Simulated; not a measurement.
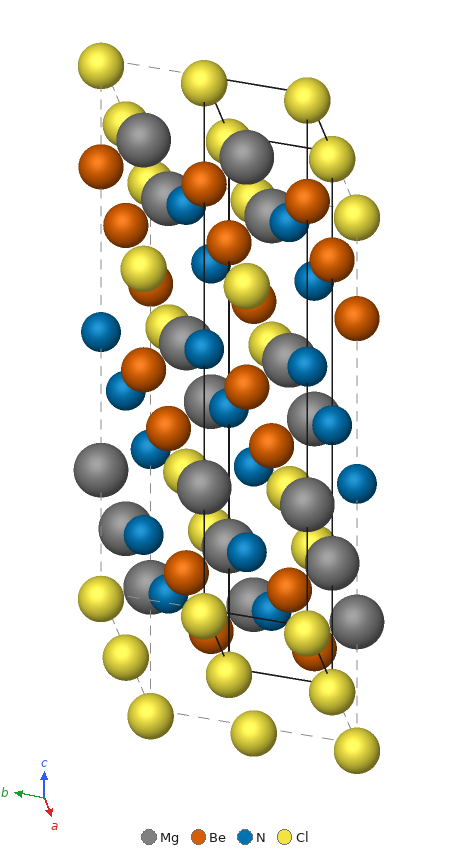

The crystal in a spheres-only representation, seen from a general direction. The solid frame is a single conventional unit cell within a 2×2×1 block.

MgBeNCl, space group R3m (No. 160), a = 3.04 Å, b = 3.04 Å, c = 18.17 Å, α = 90.00°, β = 90.00°, γ = 120.00°.

The calculation used an electronic-structure code, DFT PBEsol, scalar-relativistic, plane waves, PAW, with an energy cutoff of 420 eV, k-points about 0.27 Å⁻¹ apart, Gaussian smearing of 0.02 eV, no spin polarisation.

What is the band gap, if any?

An insulator at this level, with a gap of 3.47 eV on the k-mesh (the true edges may lie between mesh points, so the gap can be somewhat smaller).

The structure was taken from a structure type filled with these elements by a generator (whether the compound takes this form wasn't checked). The structure drawn was relaxed with DFT PBEsol, scalar-relativistic, plane waves, PAW.

The PBEsol cell relaxation behind this (4 atoms in its input) needed 57 s on one thread (processor not recorded). The program was a development build.
